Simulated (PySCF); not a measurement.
Br₄Zr (ZrBr4)

Input

```
{"job": {"kind": "uv", "xc": "B3LYP", "basis": "def2-SVPD", "ip": true, "nstates": 10}, "charge": 0, "multiplicity": 1}
Zr     0.011742    -0.015461     0.029710
Br    -0.131552    -0.074290     2.500293
Br     2.358223    -0.028618    -0.710296
Br    -1.071037     1.982991    -0.918613
Br    -1.092526    -1.975102    -0.963213
```

Run with:

```sh
OMP_NUM_THREADS=1 python probes_run.py task.json out
```

Geometry: PBE0-D3(BJ)/def2-SVP; core potentials replace the inner electrons of Zr.

These are results of B3LYP/def2-SVPD, SCF density, gas phase, scalar-relativistic core potentials on the heavy atoms (PySCF 2.14.0), not measurements.

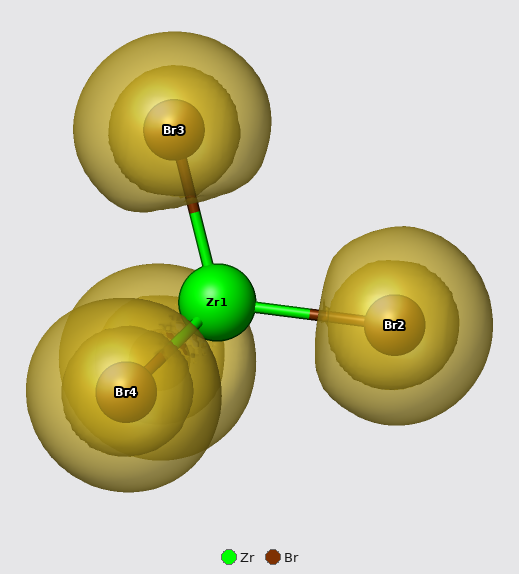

Figure 1. Isosurface of the electron localisation function at 0.75 (yellow), seen across its widest extent. Only the valence region is drawn (cores and ρ < 0.01 e/Å³ removed).

### Identify the bonds, lone pairs and shells in this picture.

The ELF exceeds this value in four regions wrapped around Br (the valence shell of each). Profiles from the grid: Zr–Br (2.46 Å): the ELF peaks at about 0.75 in the valence shell of Br, 1.0 Å from its nucleus, and is about 0.45 at the midpoint.

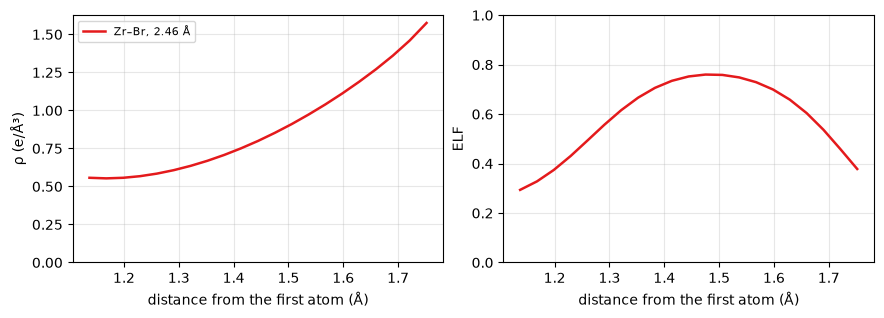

Figure 2. Electron density and ELF along straight lines between neighbouring atoms. The curves leave out the atomic cores.

### What can be read from the curves?

Zr–Br (2.46 Å): ρ at the midpoint is about 0.57 e/Å³; the ELF peaks at about 0.75 in the valence shell of Br, 1.0 Å from its nucleus, and is about 0.45 at the midpoint.

The TDDFT B3LYP/def2-SVPD run behind this (5 atoms in its input) took 10 min of wall time on one thread of Intel Xeon at 2.5 GHz, with a peak memory of 1.1 GiB. The host was shared with other jobs.
